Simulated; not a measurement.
Ca$_{2}$Al$_{2}$O: single-point calculation

System: Ca$_{2}$Al$_{2}$O (5 atoms in the cell).
Method: DFT PBE, scalar-relativistic, plane waves, PAW, spin-polarised.

The structure was made by a generator, so it may or may not be a known phase. Figures and captions count atoms from 1; the log counts them from 0 in places.

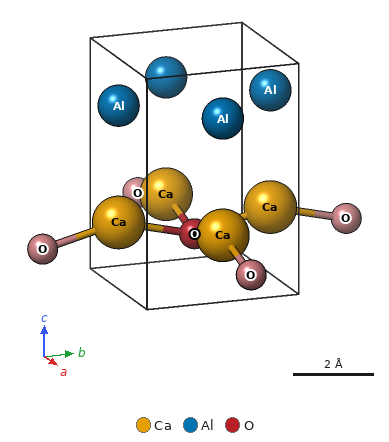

The structure (ball-and-stick view of the cell of the calculation, seen slightly off an axis; neighbours outside the cell are drawn fainter). An atom can appear more than once, as a periodic image.

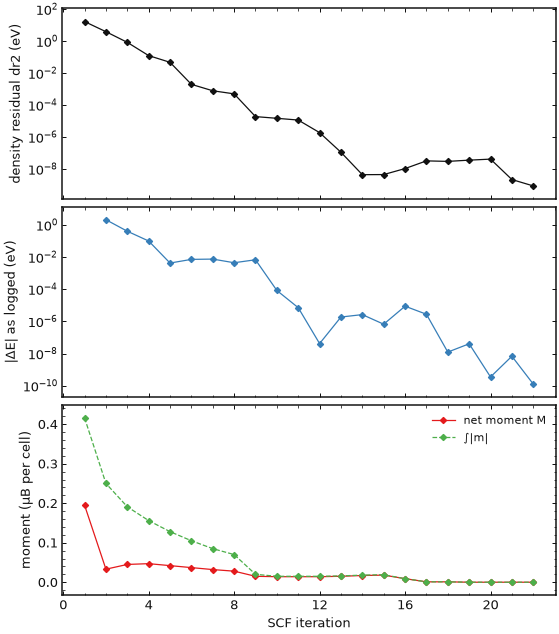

Convergence of the self-consistent field: density residual dr2, size of the energy change and magnetic moment against the SCF iteration. The residual falls unevenly and jumps up by a factor of two or more 2 times on the way down. The net moment goes from 0.2 to 0.0 μB per cell, and ∫|m| falls to zero.

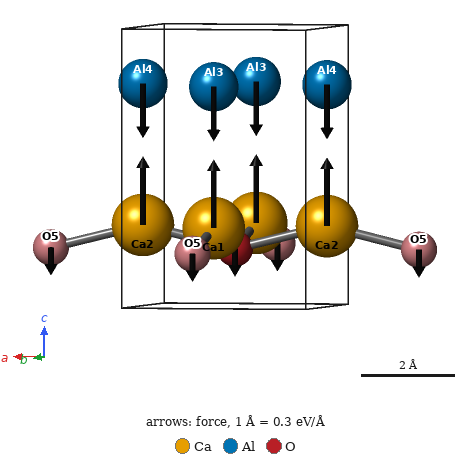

Forces on the atoms as black arrows (ball-and-stick view of the cell of the calculation, seen at an oblique angle; neighbours outside the cell are drawn fainter; atoms are numbered from 1 in the order of the input). The largest act on Ca1, Ca2 (0.45 eV/Å); Al3, Al4 (0.36 eV/Å); O5 (0.18 eV/Å). The geometry is not a stationary point of this energy.

The input and output of the run follow.

Input file:
```yaml
crystal:
  lattice:
    - [4.09122995, 0.0, 0.0]
    - [0.0, 4.09122995, 0.0]
    - [0.0, 0.0, 6.05191159]
  atoms:
    - { symbol: Ca, position: [0.5, 0.0, 0.28883508] }
    - { symbol: Ca, position: [0.0, 0.5, 0.28883508] }
    - { symbol: Al, position: [0.5, 0.0, 0.79513027] }
    - { symbol: Al, position: [0.0, 0.5, 0.79513027] }
    - { symbol: O, position: [0.5, 0.5, 0.20648302], spin: 1.0 }
basis:
  ecutwfc: 420
kpoints:
  mp_grid: { grid: [4, 4, 4] }
hamiltonian:
  xc: pbe
scf:
  occupations: { method: gaussian, width: 0.1 }
  lower_state_search: "off"
output:
  forces: true
  stress: true
  eigenvalues: true
  populations: true
magnetization:
  spin_polarized: true
```

Command:
```bash
dft run input.yaml --threads 1 --pin off --max-ram 2560MiB --backend cpu --events-out ev --progress --plain --runs-dir out
```

Log:
```
Engine: dft, x86_64-unknown-linux-gnu
Pseudopotentials: kind: paw
Pseudopotential: Ca, paw, valence charge 10, recommended cutoff 420 eV (normal), Ca.paw
Pseudopotential: Al, paw, valence charge 3, recommended cutoff 420 eV (normal), Al.paw
Pseudopotential: O, paw, valence charge 6, recommended cutoff 420 eV (normal), O.paw
Functional definition: PBE
  parameter kappa = 0.804
  parameter beta = 0.06672455060314922
  exchange = pbe_x(kappa = kappa, mu = beta*pi^2/3)
  correlation = pbe_c(beta = beta)
Crystal: 5 atoms, lattice volume = 101.298 Å³
Basis set: ecut = 420 eV, 1957 PW (Γ), exchange–correlation on 60×60×90 points (8 copies of the dense FFT grid, shifted against one another)
Bands: 22, of which v1, the nominal top of the filled ones, is band 16 counted from 1 (15 counted from 0)
Symmetry: 8 space group operations
Space group: P4mm (ITA 99), of the structure as read, at distance tolerance 4.7e-5 Å
Magnetic group: BNS 99.163 (UNI 823), of the structure as read, at distance tolerance 4.7e-5 Å
k-points: 18 of 64 (time reversal used)
Non-local potential: Ca, projectors of the file, l = 0: 3, l = 1: 2, l = 2: 2
Non-local potential: Al, projectors of the file, l = 0: 2, l = 1: 2, l = 2: 1
Non-local potential: O, projectors of the file, l = 0: 2, l = 1: 2, l = 2: 1
PAW form: soft (Blöchl's): semilocal exchange-correlation on the pseudo side does not see the compensation charge
PAW one-centre angular grid: Ca, 110 points (default); XC on 64 Gauss nodes
PAW one-centre angular grid: Al, 110 points (default); XC on 64 Gauss nodes
PAW one-centre angular grid: O, 110 points (default); XC on 64 Gauss nodes
Initial density: superposition of atomic densities (chi_scale 0.1, normalization cell, long waves kept (reshape's long-wave potential 0.13 eV rms))
Starting moments: Σ|m| = 1 μB on 1 of 5 sites
Initial wavefunctions: pseudopotential atomic-orbital guess
Functional: x = pbe(κ = 0.804, μ = 0.2195149727645171), c = pbe(β = 0.06672455060314922)
SCF iter   1: F=—  HF=-5278.162405 eV  |F-HF|=—  |Δ(HF+E_count)|=         —  Δρ=6.25e-2 (↑6.25e-2 ↓3.57e-2)  dr2=1.67e1  dr2_m=4.26e-1  M=0.195 μB ∫|m|=0.416 μB  β_m=0.30  ethr=3.10e-3  ⟨swp⟩=7.9  Hψ=4694  notcnv=0
preconditioner: auto → Kerker (q_TF=auto, 2.252 Å⁻¹)  [metal: Δε(μ)=0.038 eV  Ē_g=4.440 eV  σ=0.100 eV  W_gap=0.21  n_scr=20 (ndim 8)  ℏωp=13.8 eV  f_vac=0.000  D(μ)=2.71/eV (n_scr^D=20)]
spin=Collinear: Kerker preconditioning applied to the charge; magnetization (m = ρ↑ − ρ↓) channel mixes plain (no charge-response kernel on spin).
SCF iter   2: F=—  HF=-5276.075626 eV  |F-HF|=—  |Δ(HF+E_count)|=    2.09e0  Δρ=2.56e-2 (↑2.56e-2 ↓2.38e-2)  dr2=3.89e0  dr2_m=3.33e-1  M=0.033 μB ∫|m|=0.250 μB  β_m=0.30  ethr=3.10e-3  ⟨swp⟩=3.9  Hψ=2000  notcnv=0  defer=40
SCF iter   3: F=—  HF=-5275.672437 eV  |F-HF|=—  |Δ(HF+E_count)|=   4.03e-1  Δρ=1.88e-2 (↑1.44e-2 ↓1.88e-2)  dr2=8.37e-1  dr2_m=1.98e-1  M=0.045 μB ∫|m|=0.191 μB  β_m=0.30  ethr=3.10e-3  ⟨swp⟩=2.8  Hψ=1400  notcnv=0  defer=41
SCF iter   4: F=—  HF=-5275.573145 eV  |F-HF|=—  |Δ(HF+E_count)|=   9.93e-2  Δρ=1.24e-2 (↑1.12e-2 ↓1.24e-2)  dr2=1.24e-1  dr2_m=1.16e-1  M=0.047 μB ∫|m|=0.156 μB  β_m=0.30  ethr=2.62e-3  ⟨swp⟩=2.9  Hψ=1126  notcnv=0  defer=40
SCF iter   5: F=—  HF=-5275.577371 eV  |F-HF|=—  |Δ(HF+E_count)|=   4.23e-3  Δρ=9.77e-3 (↑9.77e-3 ↓8.08e-3)  dr2=4.72e-2  dr2_m=6.77e-2  M=0.042 μB ∫|m|=0.128 μB  β_m=0.30  ethr=3.87e-4  ⟨swp⟩=2.6  Hψ=1461  notcnv=0  defer=35
SCF iter   6: F=—  HF=-5275.584525 eV  |F-HF|=—  |Δ(HF+E_count)|=   7.15e-3  Δρ=6.69e-3 (↑6.69e-3 ↓6.52e-3)  dr2=1.97e-3  dr2_m=4.01e-2  M=0.037 μB ∫|m|=0.105 μB  β_m=0.30  ethr=1.48e-4  ⟨swp⟩=2.9  Hψ=1438  notcnv=0  defer=35
SCF iter   7: F=—  HF=-5275.591971 eV  |F-HF|=—  |Δ(HF+E_count)|=   7.45e-3  Δρ=5.14e-3 (↑5.07e-3 ↓5.14e-3)  dr2=7.82e-4  dr2_m=2.40e-2  M=0.032 μB ∫|m|=0.085 μB  β_m=0.30  ethr=6.15e-6  ⟨swp⟩=2.0  Hψ=978  notcnv=0  defer=35
Mixer restart at iter 7: flushing history
spin-set hold released at iteration 7 (site moments contracting): the magnetisation degrees of freedom join the quasi-Newton model from the next iteration; the mixer history was flushed
SCF iter   8: F=—  HF=-5275.596396 eV  |F-HF|=—  |Δ(HF+E_count)|=   4.42e-3  Δρ=3.98e-3 (↑3.94e-3 ↓3.98e-3)  dr2=5.01e-4  dr2_m=1.45e-2  M=0.028 μB ∫|m|=0.070 μB  β_m=0.63  ethr=2.44e-6  ⟨swp⟩=2.0  Hψ=1018  notcnv=0  defer=35
SCF iter   9: F=—  HF=-5275.603157 eV  |F-HF|=—  |Δ(HF+E_count)|=   6.76e-3  Δρ=3.44e-4 (↑3.44e-4 ↓2.40e-4)  dr2=1.89e-5  dr2_m=7.74e-5  M=0.015 μB ∫|m|=0.020 μB  β_m=0.81  ethr=1.57e-6  ⟨swp⟩=3.1  Hψ=1447  notcnv=0  defer=35
SCF iter  10: F=—  HF=-5275.603241 eV  |F-HF|=—  |Δ(HF+E_count)|=   8.34e-5  Δρ=1.17e-4 (↑5.26e-5 ↓1.17e-4)  dr2=1.48e-5  dr2_m=3.87e-6  M=0.014 μB ∫|m|=0.015 μB  β_m=0.85  ethr=5.91e-8  ⟨swp⟩=2.6  Hψ=1414  notcnv=0  defer=34
SCF iter  11: F=—  HF=-5275.603248 eV  |F-HF|=—  |Δ(HF+E_count)|=   7.09e-6  Δρ=7.75e-5 (↑7.75e-5 ↓4.51e-5)  dr2=1.15e-5  dr2_m=6.32e-7  M=0.014 μB ∫|m|=0.015 μB  β_m=0.72  ethr=4.62e-8  ⟨swp⟩=2.0  Hψ=1137  notcnv=0  defer=34
SCF iter  12: F=—  HF=-5275.603248 eV  |F-HF|=—  |Δ(HF+E_count)|=   4.16e-8  Δρ=3.49e-5 (↑3.49e-5 ↓2.25e-5)  dr2=1.88e-6  dr2_m=2.73e-7  M=0.014 μB ∫|m|=0.015 μB  β_m=0.86  ethr=3.60e-8  ⟨swp⟩=2.0  Hψ=923  notcnv=0  defer=34
SCF iter  13: F=—  HF=-5275.603250 eV  |F-HF|=—  |Δ(HF+E_count)|=   1.86e-6  Δρ=1.63e-5 (↑1.63e-5 ↓1.46e-5)  dr2=1.11e-7  dr2_m=1.98e-7  M=0.015 μB ∫|m|=0.016 μB  β_m=0.93  ethr=5.88e-9  ⟨swp⟩=2.0  Hψ=1051  notcnv=0  defer=34
SCF iter  14: F=—  HF=-5275.603252 eV  |F-HF|=—  |Δ(HF+E_count)|=   2.63e-6  Δρ=1.66e-5 (↑1.66e-5 ↓1.60e-5)  dr2=4.39e-9  dr2_m=2.47e-7  M=0.017 μB ∫|m|=0.018 μB  β_m=0.97  ethr=3.13e-10  ⟨swp⟩=9.9  Hψ=4458  notcnv=0
SCF iter  15: F=—  HF=-5275.603253 eV  |F-HF|=—  |Δ(HF+E_count)|=   6.65e-7  Δρ=1.71e-5 (↑1.71e-5 ↓1.64e-5)  dr2=4.46e-9  dr2_m=2.61e-7  M=0.018 μB ∫|m|=0.019 μB  β_m=0.97  ethr=1.37e-11  ⟨swp⟩=4.5  Hψ=2573  notcnv=0
iter 16 did not close the SCF: its close was put off for a magnetic moment that had not settled (scf_convergence_deferred on its scf_iter line)
SCF iter  16: F=-5275.603245 eV  HF=-5275.603244 eV  |F-HF|=2.72e-7  |Δ(HF+E_count)|=   8.78e-6  Δρ=9.16e-6 (↑9.16e-6 ↓7.87e-6)  dr2=1.06e-8  dr2_m=6.70e-8  M=0.009 μB ∫|m|=0.009 μB  β_m=0.98  ethr=1.37e-11  ⟨swp⟩=7.4  Hψ=3874  notcnv=0
iter 17 did not close the SCF: its close was put off for a magnetic moment that had not settled (scf_convergence_deferred on its scf_iter line)
SCF iter  17: F=-5275.603242 eV  HF=-5275.603242 eV  |F-HF|=1.50e-8  |Δ(HF+E_count)|=   2.77e-6  Δρ=2.74e-6 (↑2.74e-6 ↓8.81e-7)  dr2=3.21e-8  dr2_m=2.03e-9  M=0.001 μB ∫|m|=0.001 μB  β_m=0.99  ethr=1.37e-11  ⟨swp⟩=2.4  Hψ=3648  notcnv=0
iter 18 did not close the SCF: its close was put off for a magnetic moment that had not settled (scf_convergence_deferred on its scf_iter line)
SCF iter  18: F=-5275.603242 eV  HF=-5275.603242 eV  |F-HF|=1.52e-8  |Δ(HF+E_count)|=   1.23e-8  Δρ=2.53e-6 (↑2.53e-6 ↓8.64e-7)  dr2=2.98e-8  dr2_m=1.62e-9  M=0.001 μB ∫|m|=0.001 μB  β_m=1.00  ethr=1.37e-11  ⟨swp⟩=1.0  Hψ=2169  notcnv=0
iter 19 did not close the SCF: its close was put off for a magnetic moment that had not settled (scf_convergence_deferred on its scf_iter line)
SCF iter  19: F=-5275.603241 eV  HF=-5275.603241 eV  |F-HF|=2.64e-8  |Δ(HF+E_count)|=   4.03e-8  Δρ=1.71e-6 (↑1.30e-6 ↓1.71e-6)  dr2=3.56e-8  dr2_m=1.77e-10  M=-0.000 μB ∫|m|=0.000 μB  β_m=1.00  ethr=1.37e-11  ⟨swp⟩=2.1  Hψ=2938  notcnv=0
iter 20 did not close the SCF: its close was put off for a magnetic moment that had not settled (scf_convergence_deferred on its scf_iter line)
SCF iter  20: F=-5275.603241 eV  HF=-5275.603241 eV  |F-HF|=3.05e-8  |Δ(HF+E_count)|=  3.49e-10  Δρ=1.78e-6 (↑1.44e-6 ↓1.78e-6)  dr2=4.13e-8  dr2_m=1.56e-10  M=-0.000 μB ∫|m|=0.000 μB  β_m=1.00  ethr=1.37e-11  ⟨swp⟩=1.0  Hψ=1772  notcnv=0
iter 21 did not close the SCF: its close was put off for a magnetic moment that had not settled (scf_convergence_deferred on its scf_iter line)
SCF iter  21: F=-5275.603241 eV  HF=-5275.603241 eV  |F-HF|=1.55e-9  |Δ(HF+E_count)|=   6.78e-9  Δρ=4.86e-7 (↑3.90e-7 ↓4.86e-7)  dr2=2.18e-9  dr2_m=4.18e-11  M=-0.000 μB ∫|m|=0.000 μB  β_m=1.00  ethr=1.37e-11  ⟨swp⟩=1.0  Hψ=2187  notcnv=0
SCF iter  22: F=-5275.603241 eV  HF=-5275.603241 eV  |F-HF|=6.17e-10  |Δ(HF+E_count)|=  1.26e-10  Δρ=3.30e-7 (↑1.68e-7 ↓3.30e-7)  dr2=8.68e-10  dr2_m=1.20e-11  M=-0.000 μB ∫|m|=0.000 μB  ethr=6.81e-12  ⟨swp⟩=1.0  Hψ=1860  notcnv=0
WARN: the starting moments were not kept: the SCF closed with an absolute magnetisation of 1.0e-4 μB, where they sum to 1 μB in size (1 site). That is at most 0.1 of that sum. Measured as dr2_m measures the in/out step, that magnetisation stands 1.0e-9 eV from none, at or under the dr2_threshold of 1.0e-7 eV: it is no larger than a step whose dr2_m would equal this threshold. The system may hold no moment; this SCF shows only that its start led to no more than that. To try another start: raise the starting moments (crystal.atoms[].spin, magnetization.per_species, magnetization.initial_magnetization, or on a non-collinear deck that types none of these the spinor_matrix: blocks that start its atoms; where the total moment is fixed, keep their sum and leave initial_magnetization as it is; typed ones take the place of any that the run laid by itself, positive ones on a crystal's lanthanoids without a Hubbard term where scf.initial_density.shell_occupations: [] is typed) or, if the notice of its spin-set hold's release reads "site moments contracting" or "site moments show no strong build", lengthen the hold (scf.mixing.spin_hold: { on: { confirm: 4 } }). Each may lead to a state that holds a moment. A second SCF, from the converged charge density, with the starting moments and any scf.initial_density.shell_occupations laid on it anew, would have followed, and was not run: the deck does not ask for one (magnetization.retry_lost_moments is false, the default). To let it run, set magnetization.retry_lost_moments: true and run the deck again, where that key's refused combinations let it; where memory then withholds it, that run's warning says so.
The SCF converged. Along the directions that its mixing steps explored, a Ritz value of the dielectric operator 1 − χ₀K read negative at each of the last 4 readings (its real part and the size of its imaginary part sum to between -0.48 and -0.094).
SCF 1 converged in 22 iterations: F = -5275.603241 eV  dr2 = 8.68e-10
  greatest PAW one-centre occupation: 0.996 electrons in one spin orbital (limit 2), on the Ca atom at site 1 (counted from 0), in its partial waves of l = 0
No search for a lower state was made along the close's negative reading: the deck asks for none (scf.lower_state_search: off) (following: asked_to_warn; scf.lower_state_search in the input reference).
SCF converged after 22 iterations
Magnetization: -0.0001 μB (16.0000 up, 16.0000 down)
Absolute magnetization: 0.0001 μB (∫|ρ↑−ρ↓|, with the PAW one-centre terms)
Spin contamination: 0.0000 ħ² per cell (⟨S²⟩ above its minimum at these occupations)
Per-site moments (μB) at R_I (Å): [(-9.623814005343693e-6, 0.8684991937769906), (-9.623814005315698e-6, 0.8684991937769906), (-3.1865560167015464e-6, 1.193336281928381), (-3.1865560166196963e-6, 1.193336281928381), (-1.8513287761352444e-6, 0.8684991937769906)]
Free energy (F): -5275.603241 eV
Harris-Foulkes:  -5275.603241 eV  (|F-HF|=6.17e-10)
Internal energy: -5275.589273 eV  (E = F + TS)
E sigma→0 (E₀):  -5275.596257 eV
Entropy (-TS):   -0.013969 eV (-2.794 meV/atom)
Fermi energy:    7.254249 eV
--- Per-component energies (eV) ---
  E_band       = -275.575170
  E_kinetic    = 784.766859
  E_local      = -2724.573394  (includes V_loc(G=0)·N_el)
  E_nonlocal   = 199.271424
  E_hartree    = 1067.074152
  E_xc         = -428.923932
  E_vxc        = -496.124226  (∫ρ·V_xc dr)
  E_paw        = -2810.216430  (= ΣΔE_a)
  E_vpaw       = -173.065616  (= ΣTr[D̂ρ^β])
  E_aug_tail   = 0.002442  (compensation charges beyond the density's cutoff)
  E_ewald      = -1362.990393
  E_smearing   = -0.013969  (= −TS)
  E_closure    = 0.000000  (closes the sum)
  Σ components = -5275.603241   (vs F -5275.603241, Δ=0.00e0)
--- Forces (eV/Å), atoms counted from 1 ---
  atom   1  Ca     0.00000000     0.00000000     0.44707587
  atom   2  Ca    -0.00000000     0.00000000     0.44707587
  atom   3  Al     0.00000000     0.00000000    -0.35528821
  atom   4  Al     0.00000000     0.00000000    -0.35528821
  atom   5  O     -0.00000000     0.00000000    -0.18358125
  max |Σ_I F_I| component: 5.94e-6 eV/Å
--- Stress (GPa, compression-positive) ---
       11.771690       0.000000       0.000000
        0.000000      11.771690       0.000000
        0.000000       0.000000       8.289026
  P = ⅓ Tr σ = 10.6108 GPa (106.108 kbar)
--- Band table (eV; the first three rows and the last of 36) ---
  k-point 0 ↑: bands = ["-33.5462", "-33.1866", "-15.1094", "-15.1094", "-14.7084", "-14.2851", "-14.0831", "-14.0831", "-11.0810", "-0.3351", "2.9684", "3.9101", "3.9101", "5.8425", "6.3543", "7.3324", "7.7292", "7.7292", "8.4602", "9.8211", "9.8211", "10.1108"]
  k-point 1 ↑: bands = ["-33.5462", "-33.1866", "-15.1094", "-15.1094", "-14.7099", "-14.2856", "-14.0831", "-14.0831", "-11.0802", "-0.2652", "3.0604", "3.9011", "3.9011", "4.9989", "6.7436", "7.5768", "7.5768", "7.6307", "8.4660", "10.3527", "10.3527", "10.5429"]
  k-point 2 ↑: bands = ["-33.5462", "-33.1866", "-15.1094", "-15.1094", "-14.7114", "-14.2861", "-14.0831", "-14.0831", "-11.0794", "-0.1919", "3.2251", "3.8921", "3.8921", "4.3686", "6.9064", "7.4575", "7.4575", "8.1345", "8.4718", "9.5404", "10.5050", "11.0603"]
  k-point 17 ↓: bands = ["-33.3558", "-33.3558", "-16.2691", "-15.3212", "-14.4437", "-14.4437", "-14.0602", "-13.7702", "-9.1381", "2.2316", "2.2316", "2.7832", "3.7626", "3.7626", "4.3272", "5.7745", "7.3241", "7.3241", "8.2669", "9.2527", "9.7564", "9.9398"]
--- Löwdin populations: 5 sites ---
  site symbol       q [e]    m [muB]
     0     Ca      8.4368    -0.0000
     1     Ca      8.4368    -0.0000
     2     Al      3.4100    -0.0000
     3     Al      3.4100    -0.0000
     4      O      7.3203    -0.0000
  spilling = 0.030814 (of n_electrons = 32.000000)
```

File populations.tsv:
```
# site	symbol	l	j	q_up	q_dn
# orbitals = lowdin
# n_electrons = 32.000000
# spilling = 0.030814
0	Ca	0_3S	-	0.984092	0.984092
0	Ca	0_4S	-	0.247834	0.247849
0	Ca	1_3P	-	2.986472	2.986473
1	Ca	0_3S	-	0.984092	0.984092
1	Ca	0_4S	-	0.247834	0.247849
1	Ca	1_3P	-	2.986472	2.986473
2	Al	0_3S	-	0.642832	0.642835
2	Al	1_3P	-	1.062175	1.062180
3	Al	0_3S	-	0.642832	0.642835
3	Al	1_3P	-	1.062175	1.062180
4	O	0_2S	-	0.952083	0.952084
4	O	1_2P	-	2.708063	2.708065
```

Results in brief:

```tsv
quantity	value
outcome	converged
space group (tolerance 0.01 Å)	P4mm (99)
electrons treated	32
free energy	−5275.6032 eV
Fermi energy	7.254 eV
gap on the k-point mesh	none (metallic)
net moment of the cell	0.00 μB
integrated absolute moment	0.00 μB
pressure	10.61 GPa
largest force (length of the vector)	0.447 eV/Å
hardware	1 thread of Intel Xeon @ 2.50GHz (Skylake/Cascade Lake), 189 GiB of memory available, shared host
wall time	45 s
peak memory	0.38 GiB
```

Notes:

The electronic state found may not be the lowest one. Warnings of the run: a screening estimate came out negative during mixing; some starting moments were not kept. The cell is under a pressure of 10.6 GPa at this level, so it is not at its equilibrium volume.
